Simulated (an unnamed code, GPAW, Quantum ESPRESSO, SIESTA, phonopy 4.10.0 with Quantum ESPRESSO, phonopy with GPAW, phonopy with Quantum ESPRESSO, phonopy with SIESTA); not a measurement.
**BaW (Pm-3m): frozen phonons in the unit cell**

Is this structure of BaW (Pm-3m) stable at the zone centre, and do the programs agree?

Calculated with Quantum ESPRESSO 7.5; DFT LDA, plane waves, GBRV ultrasoft pseudopotentials (first level).

The structure was built from a prototype and need not be the compound's stable phase.

**1. Starting point**

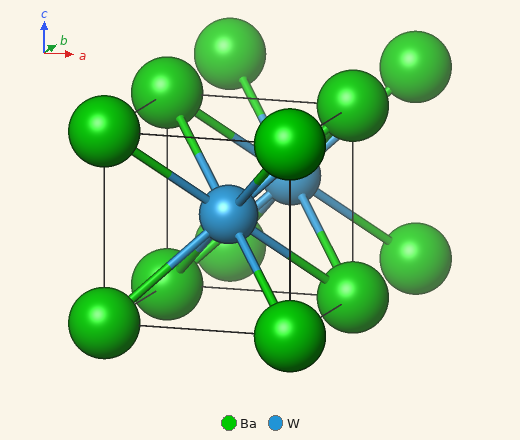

Start, viewed slightly off an axis; barium green, tungsten blue. 1×2×1 cells are drawn. Some periodic images of atoms are drawn too.

**2. A probe with smearing**

A cheap run with smearing and empty bands tells whether the crystal has a gap, which sets the smearing width and the k meshes later on.

This step: DFT LDA, scalar-relativistic, plane waves, PAW; PAW set soft_1 (unnamed code).

The input, input.yaml:

```yaml
crystal:
  lattice:
    - [4.21453768, 0.0, 0.0]
    - [0.0, 4.21453768, 0.0]
    - [0.0, 0.0, 4.21453768]
  atoms:
    - { symbol: Ba, position: [0.0, 0.0, 0.0] }
    - { symbol: W, position: [0.5, 0.5, 0.5] }
kpoints:
  mp_grid: { grid: [4, 4, 4] }
hamiltonian:
  xc: lda
  pseudopotentials: { kind: paw, paw: { folder: soft_1 }, xc_functional: pbe }
scf:
  occupations: { method: gaussian, width: 0.1 }
output:
  forces: true
  stress: true
  eigenvalues: true
```

Run with:

```sh
> dft run input.yaml --threads 4 --pin off --max-ram 9216MiB --backend cpu --events-out ev --progress --plain --runs-dir out
```

Numbers of over 12 decimals in the logs are rounded to 6 here.

The log of the run:

```text
Engine: dft, aarch64-unknown-linux-gnu
Pseudopotentials: kind: paw
Pseudopotential: Ba, paw, valence charge 10, recommended cutoff 420 eV (normal), soft_1/Ba.paw
Pseudopotential: W, paw, valence charge 14, recommended cutoff 420 eV (normal), soft_1/W.paw
Functional definition: SPW92
  exchange = slater_x
  correlation = pw_c
Crystal: 2 atoms, lattice volume = 74.860 Å³
Basis set: ecut = 420 eV, 1419 PW (Γ)
Bands: 16, of which v1, the nominal top of the filled ones, is band 12 counted from 1 (11 counted from 0)
Symmetry: 48 space group operations
Space group: Pm-3m (ITA 221), of the structure as read, at distance tolerance 4.2e-5 Å
k-points: 10 of 64
Non-local potential: Ba, projectors of the file, l = 0: 3, l = 1: 2, l = 2: 2, l = 3: 2
Non-local potential: W, projectors of the file, l = 0: 3, l = 1: 2, l = 2: 2, l = 3: 1
[...]
E_ewald      = -1818.316317
  E_core_change = 0.565769  (= ΣΔE_core)
  E_smearing   = -0.070809  (= −TS)
  E_closure    = 0.000000  (closes the sum)
  Σ components = -15904.839566   (vs F -15904.839566, Δ=0.00e0)
--- Forces (eV/Å), atoms counted from 1 ---
  atom   1  Ba    -0.00000000     0.00000000     0.00000000
  atom   2  W      0.00000000    -0.00000000     0.00000000
  max |Σ_I F_I| component: 5.86e-29 eV/Å
--- Stress (GPa, compression-positive) ---
      -10.722008      -0.000000       0.000000
       -0.000000     -10.722008       0.000000
        0.000000       0.000000     -10.722008
  P = ⅓ Tr σ = -10.7220 GPa (-107.220 kbar)
--- Band table (eV; the first three rows and the last of 10) ---
  k-point 0: bands = [... 8 lower, 4.3389, 7.1658, 7.1658, 8.7904, 8.7904, 8.7904, 11.8189, 11.8189]
  k-point 1: bands = [... 8 lower, 5.1441, 7.4401, 7.6098, 8.7298, 8.7298, 8.8878, 11.0476, 11.1056]
  k-point 2: bands = [... 8 lower, 6.5102, 7.6768, 7.8168, 8.6991, 8.6991, 8.9932, 9.4670, 10.3584]
  k-point 9: bands = [... 8 lower, 8.3917, 8.3917, 8.3917, 8.5766, 8.5766, 8.5766, 9.0134, 9.6193]
[key lines of the parts left out:]
SCF converged after 8 iterations
Free energy (F): -15904.839566 eV
Fermi energy:    8.433775 eV
```

The job ended after 0.5 s (4 threads of Arm Neoverse V2, shared host; peak memory 0.31 GiB).

Numbers from this step:

```yaml
pressure: -10.72 GPa
volume_per_atom: 37.43 Å³
gap_on_the_k_mesh: 0 eV
```

No gap opens on this mesh, so smearing is kept; the start stands at -11 GPa.

**3. The level's own cell, Quantum ESPRESSO LDA**

A level has its own equilibrium cell, which is sought here; levels that aren't relaxed below take the first one's cell. Plane waves with GBRV ultrasoft potentials: the basis doesn't move with the atoms and converges with the cutoff.

This step: DFT LDA, plane waves, GBRV ultrasoft pseudopotentials (Quantum ESPRESSO 7.5).

The input, relax.py:

```python
import os
import numpy as np
from ase.io import read, write
from ase.calculators.espresso import Espresso, EspressoProfile
from ase.constraints import FixSymmetry
from ase.optimize import BFGS
from ase.filters import FrechetCellFilter

def calculator(label):
    return Espresso(profile=EspressoProfile(command='mpirun -n 4 pw.x -nk 4', pseudo_dir=os.path.abspath('pseudo')), directory=label,
                    pseudopotentials={'Ba': 'Ba.upf', 'W': 'W.upf'}, kpts=(10, 10, 10),
                    input_data=dict(ecutwfc=54.0, ecutrho=324.0, occupations='smearing', smearing='fd', degauss=0.00735, conv_thr=1e-10,
                                    mixing_beta=0.7, electron_maxstep=200, tprnfor=True, tstress=True, disk_io='none'))

atoms = read('POSCAR')
atoms.set_constraint(FixSymmetry(atoms, symprec=1e-3))
atoms.calc = calculator('relax')
opt = BFGS(FrechetCellFilter(atoms), trajectory='relax.traj')
if not opt.run(fmax=0.002, steps=80):
    raise RuntimeError('relaxation not converged')
print('cell', atoms.cell.cellpar().round(4), 'volume per atom', round(atoms.get_volume() / len(atoms), 4))
```

The input, POSCAR:

```
Ba W 
 1.0000000000000000
     4.2145376800000003    0.0000000000000000    0.0000000000000000
     0.0000000000000000    4.2145376800000003    0.0000000000000000
     0.0000000000000000    0.0000000000000000    4.2145376800000003
 Ba  W  
   1   1
Direct
  0.0000000000000000  0.0000000000000000  0.0000000000000000
  0.5000000000000000  0.5000000000000000  0.5000000000000000
```

Run with:

```sh
> python relax.py
```

The log of the run:

```text
[clock times left out]
Step          Energy          fmax
BFGS:    0    -3118.174896        2.414050
BFGS:    1    -3118.415422        2.257527
BFGS:    2    -3119.380639        0.797757
BFGS:    3    -3119.418483        0.652193
BFGS:    4    -3119.460438        0.082265
BFGS:    5    -3119.460955        0.007668
BFGS:    6    -3119.460938        0.000066
cell [ 3.6262  3.6262  3.6262 90.     90.     90.    ] volume per atom 23.8416
```

Step by step:

```
step  energy less that of the first step (eV)  volume (Å³)
   1                                   0.0000        74.86
   2                                  -0.2405        71.09
   3                                  -1.2057        52.66
   4                                  -1.2436        44.70
   5                                  -1.2855        48.12
   6                                  -1.2861        47.72
   7                                  -1.2860        47.68
```

```
     cell as run  before  after   change
           a (Å)   4.215  3.626  -14.0 %
           b (Å)   4.215  3.626  -14.0 %
           c (Å)   4.215  3.626  -14.0 %
volume (Å³/atom)   37.43  23.84  -36.3 %
```

Final coordinates:

```
CELL_PARAMETERS angstrom
3.62623 0.00000 0.00000
0.00000 3.62623 0.00000
0.00000 0.00000 3.62623
ATOMIC_POSITIONS crystal
Ba 0.00000 0.00000 0.00000
W 0.50000 0.50000 0.50000
```

Worked out from the results:

```
volume per atom : 23.84 Å³
```

The cutoff is raised for this step, since the stress converges more slowly than the forces and a low one would shrink the cell.

**4. Displaced cells, Quantum ESPRESSO LDA (own cell)**

At the zone centre all cells move alike, so single atoms of the unit cell are moved, by 0.03 Å along the few directions that symmetry leaves unlike.

The input, forces.py:

```python
import os
import numpy as np
from ase.io import read, write
from ase.calculators.espresso import Espresso, EspressoProfile
from glob import glob

def calculator(label):
    return Espresso(profile=EspressoProfile(command='mpirun -n 4 pw.x -nk 4', pseudo_dir=os.path.abspath('pseudo')), directory=label,
                    pseudopotentials={'Ba': 'Ba.upf', 'W': 'W.upf'}, kpts=(10, 10, 10),
                    input_data=dict(ecutwfc=40.0, ecutrho=240.0, occupations='smearing', smearing='fd', degauss=0.00735, conv_thr=1e-10,
                                    mixing_beta=0.7, electron_maxstep=200, tprnfor=True, tstress=False, disk_io='none'))

forces = []
for name in sorted(glob('POSCAR-*')):
    atoms = read(name, format='vasp')
    atoms.calc = calculator(name.replace('POSCAR', 'disp'))
    forces.append(atoms.get_forces())
    print(name, 'energy', round(atoms.get_potential_energy(), 6), 'eV  largest force', round(float(abs(forces[-1]).max()), 5), 'eV/A', flush=True)
np.save('forces.npy', np.array(forces))
```

The input, POSCAR:

```
Ba W 
 1.0000000000000000
     3.6262257999999994    0.0000000000000000    0.0000000000000000
     0.0000000000000000    3.6262257999999994    0.0000000000000000
     0.0000000000000000    0.0000000000000000    3.6262257999999994
 Ba  W  
   1   1
Direct
  0.0000000000000000  0.0000000000000000  0.0000000000000000
  0.5000000000000000  0.5000000000000000  0.5000000000000000
```

The input, displace.py:

```python
import phonopy
from phonopy.interface.calculator import read_crystal_structure, write_supercells_with_displacements

cell, info = read_crystal_structure('POSCAR', interface_mode='vasp')
ph = phonopy.Phonopy(cell, supercell_matrix=[1, 1, 1], primitive_matrix='P')
ph.generate_displacements(distance=0.03)
write_supercells_with_displacements('vasp', ph.supercell, ph.supercells_with_displacements)
ph.save('phonopy_disp.yaml')
print(len(ph.supercells_with_displacements), 'displaced supercells of', len(ph.supercell), 'atoms')
```

Run with:

```sh
> python displace.py
> python forces.py
```

The log of the run:

```text
POSCAR-001 energy -3119.378294 eV  largest force 0.14523 eV/A
POSCAR-002 energy -3119.378357 eV  largest force 0.14524 eV/A
```

Hardware: 4 MPI ranks.

The largest force component is 0.15 eV/Å. The forces are taken at 40 Ry, well under the cutoff of the relaxation, so they carry a larger basis error.

**5. Force constants by phonopy, Quantum ESPRESSO LDA (own cell)**

Forces over shifts give the constants, symmetry fills in the rest, and the drift of the forces is removed so that the acoustic modes vanish at Γ.

The input, phonons.py:

```python
import numpy as np
import phonopy

ph = phonopy.load('phonopy_disp.yaml', produce_fc=False, is_nac=False)
f = np.load('forces.npy')
ph.forces = f - f.mean(axis=1, keepdims=True)
ph.produce_force_constants()
ph.symmetrize_force_constants()
ph.run_qpoints([[0, 0, 0]])
print('THz', np.round(ph.qpoints.frequencies[0], 3))
ph.set_irreps([0, 0, 0], degeneracy_tolerance=0.05)
ph.show_irreps()
```

Run with:

```sh
> python phonons.py
```

The log of the run:

```text
THz [-0.   -0.   -0.    3.88  3.88  3.88]

-------------------------------
  Irreducible representations
-------------------------------
q-point: [0. 0. 0.]
Point group: m-3m
Point group at q-point: m-3m

Original rotation matrices:

     1         2         3         4         5         6
 --------  --------  --------  --------  --------  --------
  1  0  0  -1  0  0   0 -1  0   0  1  0  -1  0  0   1  0  0
  0  1  0   0 -1  0   1  0  0  -1  0  0   0 -1  0   0  1  0
  0  0  1   0  0 -1   0  0  1   0  0 -1   0  0  1   0  0 -1

     7         8         9        10        11        12
 --------  --------  --------  --------  --------  --------
  0  1  0   0 -1  0   1  0  0  -1  0  0   0 -1  0   0  1  0
 -1  0  0   1  0  0   0 -1  0   0  1  0  -1  0  0   1  0  0
  0  0  1   0  0 -1   0  0 -1   0  0  1   0  0 -1   0  0  1

    13        14        15        16        17        18
 --------  --------  --------  --------  --------  --------
 -1  0  0   1  0  0   0  1  0   0 -1  0   0  0  1   0  0 -1
  0  1  0   0 -1  0   1  0  0  -1  0  0   1  0  0  -1  0  0
  0  0 -1   0  0  1   0  0 -1   0  0  1   0  1  0   0 -1  0

    19        20        21        22        23        24
 --------  --------  --------  --------  --------  --------
  0  0  1   0  0 -1   0  0  1   0  0 -1   0  0  1   0  0 -1
  0 -1  0   0  1  0  -1  0  0   1  0  0   0  1  0   0 -1  0
  1  0  0  -1  0  0   0 -1  0   0  1  0  -1  0  0   1  0  0

    25        26        27        28        29        30
 --------  --------  --------  --------  --------  --------
  0  0 -1   0  0  1   0  0 -1   0  0  1   0  0 -1   0  0  1
  1  0  0  -1  0  0   0 -1  0   0  1  0  -1  0  0   1  0  0
  0 -1  0   0  1  0  -1  0  0   1  0  0   0  1  0   0 -1  0

    31        32        33        34        35        36
 --------  --------  --------  --------  --------  --------
  0  0 -1   0  0  1   0  1  0   0 -1  0   1  0  0  -1  0  0
[...]
37        38        39        40        41        42
 --------  --------  --------  --------  --------  --------
[...]
43        44        45        46        47        48
 --------  --------  --------  --------  --------  --------
[...]
Transformation matrix:

 1.000  0.000  0.000
 0.000  1.000  0.000
 0.000  0.000  1.000

Rotation matrices after transformation matrix:

     E         i        C4        S4       C4^2       sgh
 --------  --------  --------  --------  --------  --------
[...]
C4        S4       C4^2       sgh       C2        sgd
 --------  --------  --------  --------  --------  --------
[...]
C4^2       sgh       C2        sgd       C3        S6
 --------  --------  --------  --------  --------  --------
[...]
C2        sgd       C3        S6        C4        S4
 --------  --------  --------  --------  --------  --------
[...]
C3        S6        C2        sgd       C3        S6
 --------  --------  --------  --------  --------  --------
[...]
C4        S4        C3        S6        C4        S4
 --------  --------  --------  --------  --------  --------
[...]
0  1  0   0 -1  0   0  0  1   0  0 -1   0  0  1   0  0 -1
  1  0  0  -1  0  0   1  0  0  -1  0  0   0 -1  0   0  1  0

    C3        S6        C2        sgd       C3        S6
 --------  --------  --------  --------  --------  --------
  0 -1  0   0  1  0  -1  0  0   1  0  0   0 -1  0   0  1  0
  0  0  1   0  0 -1   0  0  1   0  0 -1   0  0 -1   0  0  1
 -1  0  0   1  0  0   0  1  0   0 -1  0   1  0  0  -1  0  0

    C2        sgd       C3        S6        C4        S4
 --------  --------  --------  --------  --------  --------
 -1  0  0   1  0  0   0  1  0   0 -1  0   1  0  0  -1  0  0
  0  0 -1   0  0  1   0  0 -1   0  0  1   0  0 -1   0  0  1
  0 -1  0   0  1  0  -1  0  0   1  0  0   0  1  0   0 -1  0

Character table:

  1 (  -0.000): T1u
    ( 3,   0.0) ( 3, 180.0) ( 1,   0.0) ( 1, 180.0) ( 1, 180.0) ( 1,   0.0)
    ( 1,   0.0) ( 1, 180.0) ( 1, 180.0) ( 1,   0.0) ( 1, 180.0) ( 1,   0.0)
    ( 1, 180.0) ( 1,   0.0) ( 1, 180.0) ( 1,   0.0) ( 0,   0.0) ( 0,   0.0)
    ( 1, 180.0) ( 1,   0.0) ( 0,   0.0) ( 0,   0.0) ( 1,   0.0) ( 1, 180.0)
    ( 0,   0.0) ( 0,   0.0) ( 1, 180.0) ( 1,   0.0) ( 0,   0.0) ( 0,   0.0)
    ( 1,   0.0) ( 1, 180.0) ( 0,   0.0) ( 0,   0.0) ( 1,   0.0) ( 1, 180.0)
    ( 0,   0.0) ( 0,   0.0) ( 1, 180.0) ( 1,   0.0) ( 0,   0.0) ( 0,   0.0)
    ( 1, 180.0) ( 1,   0.0) ( 0,   0.0) ( 0,   0.0) ( 1,   0.0) ( 1, 180.0)

  4 (   3.880): T1u
    ( 3,   0.0) ( 3, 180.0) ( 1,   0.0) ( 1, 180.0) ( 1, 180.0) ( 1,   0.0)
    ( 1,   0.0) ( 1, 180.0) ( 1, 180.0) ( 1,   0.0) ( 1, 180.0) ( 1,   0.0)
    ( 1, 180.0) ( 1,   0.0) ( 1, 180.0) ( 1,   0.0) ( 0,   0.0) ( 0,   0.0)
    ( 1, 180.0) ( 1,   0.0) ( 0,   0.0) ( 0,   0.0) ( 1,   0.0) ( 1, 180.0)
    ( 0,   0.0) ( 0,   0.0) ( 1, 180.0) ( 1,   0.0) ( 0,   0.0) ( 0,   0.0)
    ( 1,   0.0) ( 1, 180.0) ( 0,   0.0) ( 0,   0.0) ( 1,   0.0) ( 1, 180.0)
    ( 0,   0.0) ( 0,   0.0) ( 1, 180.0) ( 1,   0.0) ( 0,   0.0) ( 0,   0.0)
    ( 1, 180.0) ( 1,   0.0) ( 0,   0.0) ( 0,   0.0) ( 1,   0.0) ( 1, 180.0)
```

Worked out from the results:

```yaml
highest_optical_zone_centre_mode_no_lo_to_term: 129.4 cm⁻¹
lowest_optical_zone_centre_mode: 129.4 cm⁻¹
```

No LO-TO term; unit eigenvectors of the mass-weighted matrix. Modes at Γ, with each element's share of the kinetic energy:

```
mode  frequency (cm⁻¹)  symmetry  Ba %  W %
   1               0.0       T1u    43   57
   2               0.0       T1u    43   57
   3               0.0       T1u    43   57
   4             129.4       T1u    57   43
   5             129.4       T1u    57   43
   6             129.4       T1u    57   43
```

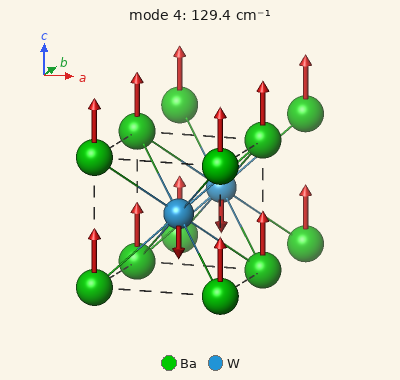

Displacement patterns of mode 4 at Γ; arrows are exaggerated. 1×2×1 cells are drawn. Some periodic images of atoms are drawn too.

The lowest optical mode at Γ lies at 129 cm⁻¹.

**6. The level's own cell, GPAW LDA**

A level has its own equilibrium cell, which is sought here; levels that aren't relaxed below take the first one's cell. Plane waves don't move with the atoms and converge with the cutoff; the PAW setups add fixed atomic parts.

This step: DFT LDA, scalar-relativistic, plane waves, GPAW PAW setups (GPAW 26.7.0).

The input, relax.py:

```python
import os
import numpy as np
from ase.io import read, write
from gpaw import GPAW, PW, FermiDirac
from ase.constraints import FixSymmetry
from ase.optimize import BFGS
from ase.filters import FrechetCellFilter

def calculator(label):
    return GPAW(mode=PW(650), xc='LDA', kpts={'size': (12, 12, 12), 'gamma': True}, occupations=FermiDirac(0.1),
                convergence={'forces': 1e-4, 'density': 1e-7}, maxiter=200, txt=label + '.txt')

atoms = read('POSCAR')
atoms.set_constraint(FixSymmetry(atoms, symprec=1e-3))
atoms.calc = calculator('relax')
opt = BFGS(FrechetCellFilter(atoms), trajectory='relax.traj')
if not opt.run(fmax=0.002, steps=80):
    raise RuntimeError('relaxation not converged')
print('cell', atoms.cell.cellpar().round(4), 'volume per atom', round(atoms.get_volume() / len(atoms), 4))
```

POSCAR is that of step 4.

Run with:

```sh
> mpirun -n 4 gpaw python relax.py
```

The log of the run:

```text
[clock times left out]
Step          Energy          fmax
BFGS:    0      -10.732139        0.076969
BFGS:    1      -10.732376        0.061480
BFGS:    2      -10.732814        0.000707
cell [ 3.6361  3.6361  3.6361 90.     90.     90.    ] volume per atom 24.0378
cell [ 3.6361  3.6361  3.6361 90.     90.     90.    ] volume per atom 24.0378
cell [ 3.6361  3.6361  3.6361 90.     90.     90.    ] volume per atom 24.0378
cell [ 3.6361  3.6361  3.6361 90.     90.     90.    ] volume per atom 24.0378
```

Relaxation path:

```
step  energy less that of the first step (eV)  volume (Å³)
   1                                   0.0000        47.68
   2                                  -0.0002        47.76
   3                                  -0.0007        48.08
```

```
conventional cell, symmetrised  before  after  change
                         a (Å)   3.626  3.636  +0.3 %
                         b (Å)   3.626  3.636  +0.3 %
                         c (Å)   3.626  3.636  +0.3 %
              volume (Å³/atom)   23.84  24.04  +0.8 %
```

Final coordinates:

```
CELL_PARAMETERS angstrom
3.63615 0.00000 0.00000
0.00000 3.63615 0.00000
0.00000 0.00000 3.63615
ATOMIC_POSITIONS crystal
Ba 0.00000 0.00000 0.00000
W 0.50000 0.50000 0.50000
```

Numbers from this step:

| Item | Value |
| --- | --- |
| volume per atom | 24.04 Å³ |

Its volume is 0.8 % above that of the first level. The cutoff is raised for this step, since the stress converges more slowly than the forces and a low one would shrink the cell.

**7. Forces on displaced atoms, GPAW LDA (own cell)**

The input, forces.py:

```python
import os
import numpy as np
from ase.io import read, write
from gpaw import GPAW, PW, FermiDirac
from glob import glob
from ase.parallel import parprint, world

def calculator(label):
    return GPAW(mode=PW(500), xc='LDA', kpts={'size': (12, 12, 12), 'gamma': True}, occupations=FermiDirac(0.1),
                convergence={'forces': 1e-4, 'density': 1e-7}, maxiter=200, txt=label + '.txt')

forces = []
for name in sorted(glob('POSCAR-*')):
    atoms = read(name, format='vasp')
    atoms.calc = calculator(name.replace('POSCAR', 'disp'))
    forces.append(atoms.get_forces())
    parprint(name, 'energy', round(atoms.get_potential_energy(), 6), 'eV  largest force', round(float(abs(forces[-1]).max()), 5), 'eV/A', flush=True)
if world.rank == 0:
    np.save('forces.npy', np.array(forces))
```

The input, POSCAR:

```
Ba W 
 1.0000000000000000
     3.6361461000000008    0.0000000000000000    0.0000000000000000
     0.0000000000000000    3.6361461000000008    0.0000000000000000
     0.0000000000000000    0.0000000000000000    3.6361461000000008
 Ba  W  
   1   1
Direct
  0.0000000000000000  0.0000000000000000  0.0000000000000000
  0.5000000000000000  0.5000000000000000  0.5000000000000000
```

displace.py is that of step 4.

Run with:

```sh
> python displace.py
> mpirun -n 4 gpaw python forces.py
```

The log of the run:

```text
POSCAR-001 energy -10.665155 eV  largest force 0.15511 eV/A
POSCAR-002 energy -10.665155 eV  largest force 0.15511 eV/A
```

Numbers from this step:

```yaml
net_force_left_over_by_displaced_cell: 0, 0 eV/Å
```

The largest force component is 0.16 eV/Å.

[end of part 1 of 2]

[Host names and launcher messages were left out of these logs when they were recorded.]

[Logs are printed without paths, hosts, clocks, repeated set-up lines and the standing remarks that a program may print on its own settings, such as how far it seeks lower states.]

[Hosts, paths, dates, database ids (printed as entryN), source tags and the programs' standing remarks are cut or masked in the printed files.]
